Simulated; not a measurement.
**CF$_{2}$: geometry relaxation**

CF$_{2}$, computed with B3LYP/def2-SVP, RKS.

Figures and captions count atoms from 1; the log counts them from 0 in places.

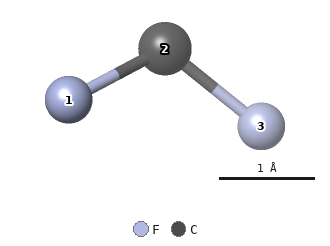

The starting structure (ball-and-stick view, seen at a tilt; atoms are numbered from 1 in the order of the input). Bond lengths as drawn: C–F 1.31 Å.

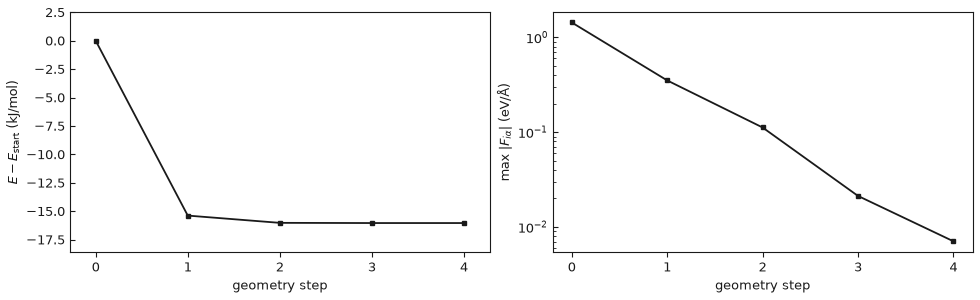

Progress of the relaxation, step by step (the first geometry is step 0 here and step 1 in the log).

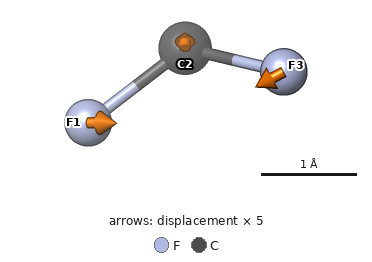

The starting structure with the displacements as orange arrows, magnified 5 times (ball-and-stick view, seen at a tilt). The two geometries are laid on each other by the best rigid fit. The largest moves after the best rigid fit, 0.070 Å, are those of F1 and F3. Largest moves by element: F 0.070 Å, C 0.048 Å. Distances before and after: C2–F3 1.310 → 1.299 Å. Among the angles that change: F1–C2–F3 113.3° → 104.8°. The energy falls by 16.0 kJ/mol in 4 geometry steps. The largest force component goes from 1.4 to 0.0071 eV/Å. (Atoms are counted from 1 in the order of the input.)

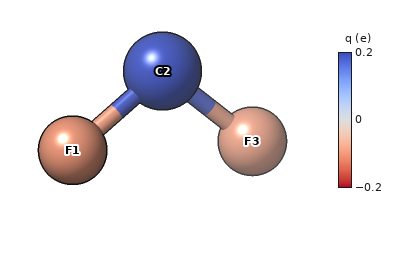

Mulliken charges, as the colour of each atom (ball-and-stick view, seen at a tilt; atoms are numbered from 1 in the order of the input). By element: F −0.09 and C +0.19 e.

These pictures come from the run below.

The input
```yaml
crystal:
  periodic: [false, false, false]
  atoms:
    - {symbol: F, position_ang: [1.169200, -1.134500, -0.708000]}
    - {symbol: C, position_ang: [0.202500, -0.640200, 0.025700]}
    - {symbol: F, position_ang: [-0.337500, -1.520600, 0.832300]}
basis:
  gaussian: {orbitals: def2-SVP}
hamiltonian: {xc: {name: B3LYP}}
relax: {}
```

Command:
```bash
dft run input.yaml --threads 1 --pin off --max-ram 3480MiB --events-out events.jsonl --progress --plain --runs-dir runs
```

What the program printed
```
The last accepted step is kept in runs//last_step.txt (removed where the run ends without a failure and the disk answers)
Functional definition: B3LYP
  name "B3LYP"
  parameter a0 = 0.2
  parameter ax = 0.72
  parameter ac = 0.81
  exchange = (1 - a0 - ax)*slater_x + ax*b88_x + a0*exact_x
  correlation = (1 - ac)*vwn_rpa_c + ac*lyp_c
445 factors; integrals over basis functions are off by at most 2.7e-4 eV
mean field evaluation 1: about -6462.0254 eV, gradient 2.4e1 eV
mean field evaluation 2: about -6461.1322 eV, gradient 3.5e1 eV
mean field evaluation 4: about -6462.8507 eV, gradient 4.2e-1 eV
mean field evaluation 8: about -6462.8507 eV, gradient 1.5e-3 eV
mean field -6462.85066862 eV, -237.5053813943 hartree, gradient 8.2e-6 eV, S^2 0.000000; 0 other end points of the search recorded, 0 dependent functions left out
the calculation of the forces begins
reference -6462.85077472 eV, -237.5053852933 hartree; 12, 12 occupied and 30, 30 virtual orbitals, 445 factors
relax step   1: F+E_penalty+E_count = -6462.85066862 eV  Δ(F+E_penalty+E_count) = +0.000e0 eV  max|allowed force component| = 1.439e0 eV/Å  Δτ_max = 0.0000 Å  (24 SCF iters, accepted)
these checks for a lower state are left out or cut short: starts, cluster_reference, orbital_swaps, neighbouring_geometries, increment
445 factors; integrals over basis functions are off by at most 2.5e-4 eV
mean field evaluation 16: about -6463.0118 eV, gradient 1.2e-1 eV
mean field -6463.01009595 eV, -237.5112402405 hartree, gradient 1.4e-5 eV, S^2 0.000000; 0 other end points of the search recorded, 0 dependent functions left out
the calculation of the forces begins
reference -6463.01020269 eV, -237.5112441633 hartree; 12, 12 occupied and 30, 30 virtual orbitals, 445 factors
relax step   2: F+E_penalty+E_count = -6463.01009595 eV  Δ(F+E_penalty+E_count) = -1.594e-1 eV  max|allowed force component| = 3.521e-1 eV/Å  Δτ_max = 0.0559 Å  (25 SCF iters, accepted)
these checks for a lower state are left out or cut short: starts, cluster_reference, orbital_swaps, neighbouring_geometries, increment
445 factors; integrals over basis functions are off by at most 2.5e-4 eV
mean field -6463.01672165 eV, -237.5114837306 hartree, gradient 4.2e-5 eV, S^2 0.000000; 0 other end points of the search recorded, 0 dependent functions left out
the calculation of the forces begins
reference -6463.01682865 eV, -237.5114876628 hartree; 12, 12 occupied and 30, 30 virtual orbitals, 445 factors
relax step   3: F+E_penalty+E_count = -6463.01672165 eV  Δ(F+E_penalty+E_count) = -6.626e-3 eV  max|allowed force component| = 1.122e-1 eV/Å  Δτ_max = 0.0151 Å  (23 SCF iters, accepted)
these checks for a lower state are left out or cut short: starts, cluster_reference, orbital_swaps, neighbouring_geometries, increment
445 factors; integrals over basis functions are off by at most 2.6e-4 eV
mean field evaluation 32: about -6463.0169 eV, gradient 1.4e-4 eV
mean field -6463.01689117 eV, -237.5114899605 hartree, gradient 2.0e-5 eV, S^2 0.000000; 0 other end points of the search recorded, 0 dependent functions left out
the calculation of the forces begins
reference -6463.01699820 eV, -237.5114938935 hartree; 12, 12 occupied and 30, 30 virtual orbitals, 445 factors
relax step   4: F+E_penalty+E_count = -6463.01689117 eV  Δ(F+E_penalty+E_count) = -1.695e-4 eV  max|allowed force component| = 2.126e-2 eV/Å  Δτ_max = 0.0017 Å  (21 SCF iters, accepted)
these checks for a lower state are left out or cut short: starts, cluster_reference, orbital_swaps, neighbouring_geometries, increment
445 factors; integrals over basis functions are off by at most 2.6e-4 eV
mean field -6463.01689576 eV, -237.5114901291 hartree, gradient 3.1e-5 eV, S^2 0.000000; 0 other end points of the search recorded, 0 dependent functions left out
the calculation of the forces begins
reference -6463.01700280 eV, -237.5114940626 hartree; 12, 12 occupied and 30, 30 virtual orbitals, 445 factors
relax step   5: F+E_penalty+E_count = -6463.01689576 eV  Δ(F+E_penalty+E_count) = -4.589e-6 eV  max|allowed force component| = 7.060e-3 eV/Å  Δτ_max = 0.0004 Å  (18 SCF iters, accepted)
445 factors; integrals over basis functions are off by at most 2.6e-4 eV
mean field -6463.01689576 eV, -237.5114901291 hartree, gradient 3.1e-5 eV, S^2 0.000000; 1 other end points of the search recorded, 0 dependent functions left out
the calculation of the forces begins
reference -6463.01700280 eV, -237.5114940626 hartree; 12, 12 occupied and 30, 30 virtual orbitals, 445 factors
Total energy: -6463.01700280 eV, -237.5114940626 hartree
Atom 0 at     1.131287    -1.168778    -0.660815 Å, force     0.002463    -0.003151    -0.001220 eV/Å
Atom 1 at     0.188365    -0.594714     0.023303 Å, force    -0.002148     0.007060    -0.000415 eV/Å
Atom 2 at    -0.285452    -1.531809     0.787512 Å, force    -0.000315    -0.003909     0.001635 eV/Å
Dipole moment:     0.048123    -0.155027     0.008218 e Å
```

Trajectory as extended XYZ (Å, eV, eV/Å), 5 frames, from step=1 to step=5
```
3
Properties=species:S:1:pos:R:3:forces:R:3 step=1 energy=-6462.85067
F     1.1692   -1.1345   -0.7080   -0.8764  -1.0021   1.1627
C     0.2025   -0.6402    0.0257   -0.4478   1.4394  -0.0753
F    -0.3375   -1.5206    0.8323    1.3243  -0.4372  -1.0874
3
Properties=species:S:1:pos:R:3:forces:R:3 step=2 energy=-6463.01010
F     1.1400   -1.1641   -0.6706   -0.3485  -0.0696   0.3495
C     0.1898   -0.5992    0.0235    0.0109  -0.0373   0.0026
F    -0.2956   -1.5320    0.7971    0.3376   0.1069  -0.3521
3
Properties=species:S:1:pos:R:3:forces:R:3 step=3 energy=-6463.01672
F     1.1310   -1.1699   -0.6601   -0.0178   0.0558  -0.0026
C     0.1877   -0.5927    0.0232    0.0345  -0.1122   0.0062
F    -0.2845   -1.5326    0.7869   -0.0168   0.0564  -0.0037
3
Properties=species:S:1:pos:R:3:forces:R:3 step=4 energy=-6463.01689
F     1.1314   -1.1690   -0.6608   -0.0084   0.0092   0.0047
C     0.1882   -0.5943    0.0233    0.0065  -0.0213   0.0012
F    -0.2854   -1.5320    0.7875    0.0019   0.0120  -0.0059
3
Properties=species:S:1:pos:R:3:forces:R:3 step=5 energy=-6463.01690
F     1.1313   -1.1688   -0.6608    0.0025  -0.0032  -0.0012
C     0.1884   -0.5947    0.0233   -0.0021   0.0071  -0.0004
F    -0.2855   -1.5318    0.7875   -0.0003  -0.0039   0.0016
```

Key numbers

```json
{"quantity": "outcome", "value": "converged"}
{"quantity": "total energy", "value": "−237.511494 hartree"}
{"quantity": "basis functions", "value": "42"}
{"quantity": "largest force", "value": "0.007 eV/Å"}
{"quantity": "SCF solution under orbital rotations", "value": "stable"}
{"quantity": "dipole moment", "value": "0.78 D"}
{"quantity": "hardware", "value": "1 thread of Arm Neoverse V1, 24 GiB of memory available, shared host"}
{"quantity": "wall time", "value": "3.9 s"}
{"quantity": "peak memory", "value": "0.084 GiB"}
```
